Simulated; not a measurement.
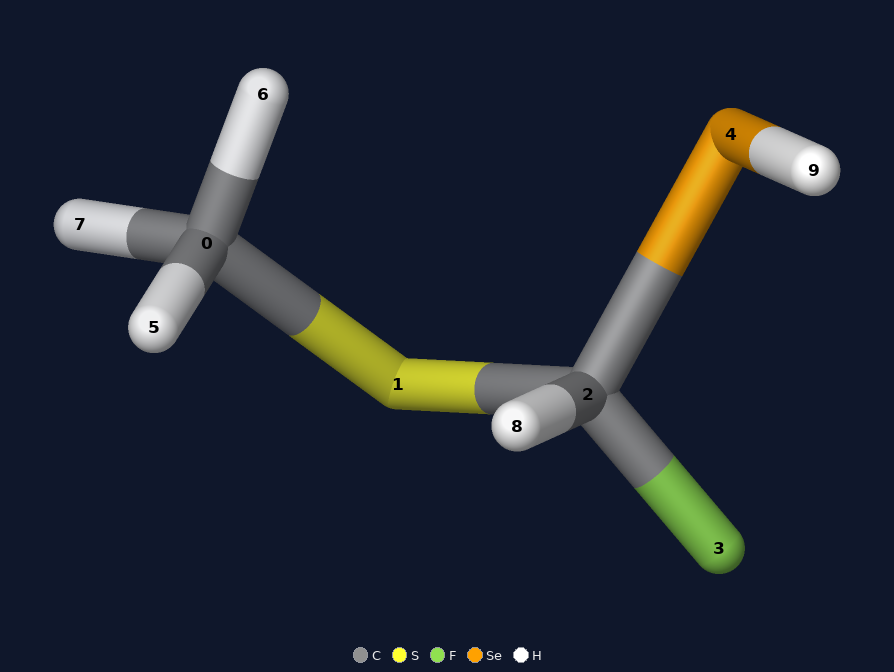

The picture shows the input geometry. Atoms are numbered from 0, in the order of the input.

The calculation was set up as follows.

```yaml
crystal:
  periodic: [false, false, false]
  atoms:
    - {symbol: C, position_ang: [-1.640637, -0.159312, 0.128722]}
    - {symbol: S, position_ang: [-0.312345, -1.242073, 0.667325]}
    - {symbol: C, position_ang: [1.072835, -0.131140, 0.364453]}
    - {symbol: F, position_ang: [2.133440, -0.576771, 1.098753]}
    - {symbol: Se, position_ang: [1.503632, -0.100425, -1.541748]}
    - {symbol: H, position_ang: [-1.690500, 0.739283, 0.746073]}
    - {symbol: H, position_ang: [-1.524075, 0.110140, -0.921444]}
    - {symbol: H, position_ang: [-2.565091, -0.723534, 0.252967]}
    - {symbol: H, position_ang: [0.826867, 0.882542, 0.686916]}
    - {symbol: H, position_ang: [2.278775, 1.150188, -1.478917]}
basis:
  gaussian: {orbitals: "6-31G*"}
hamiltonian: {xc: {name: PBE}}
md: {timestep: 0.5 fs, n_steps: 30, ensemble: nvt_langevin, temperature: 300, initial_velocities: maxwell_boltzmann, friction: 0.01, seed: 837}
```

It was started with:

```sh
dft run in.yaml --threads 4 --pin off --events-out ev --progress --plain --max-ram 10444MiB
```

Output (its end):

```
mean field -81028.29344844 eV, -2977.7348612801 hartree, gradient 1.4e-5 eV, S^2 0.000000; 1 other end points of the search recorded, 0 dependent functions left out
the calculation of the forces begins
reference -81028.29347815 eV, -2977.7348623721 hartree; 38, 38 occupied and 71, 71 virtual orbitals, 1264 factors
md step    30: t =    15.00 fs  T =   168.3 K  F+E_penalty+E_count = -81028.29344844 eV  E_kin = 0.217511 eV  (48 SCF iters)
Total energy: -81028.29347815 eV, -2977.7348623721 hartree
Atom 0 at    -1.698846    -0.200374     0.076061 Å, force    -1.760148    -0.459453     0.575474 eV/Å
Atom 1 at    -0.323263    -1.243536     0.668718 Å, force     0.038791     0.142256    -0.102043 eV/Å
Atom 2 at     1.098298    -0.116625     0.389111 Å, force     0.337920    -1.332524    -0.414113 eV/Å
Atom 3 at     2.173618    -0.634159     1.093206 Å, force    -0.297395     0.245219     0.028741 eV/Å
Atom 4 at     1.509864    -0.078582    -1.542269 Å, force    -0.291421    -0.426511    -0.337672 eV/Å
Atom 5 at    -1.693208     0.831759     0.507345 Å, force     0.183368    -0.439053    -0.218573 eV/Å
Atom 6 at    -1.832431    -0.160447    -1.036827 Å, force     0.302102    -0.061124     0.636365 eV/Å
Atom 7 at    -2.635295    -0.724948     0.534827 Å, force     1.264973     0.786445    -0.782984 eV/Å
Atom 8 at     0.846694     0.867312     0.720365 Å, force    -0.064522     1.125366     0.497028 eV/Å
Atom 9 at     2.428891     1.071717    -1.502817 Å, force     0.286333     0.419379     0.117777 eV/Å
Dipole moment:    -0.318384     0.475653    -0.013190 e Å
```

The calculation finished and met its thresholds.

The calculation behind this (10 atoms in its input) needed 21 s (wall time) on 4 threads of Intel Xeon 6975P-C. The host was shared, and the program was a development build.
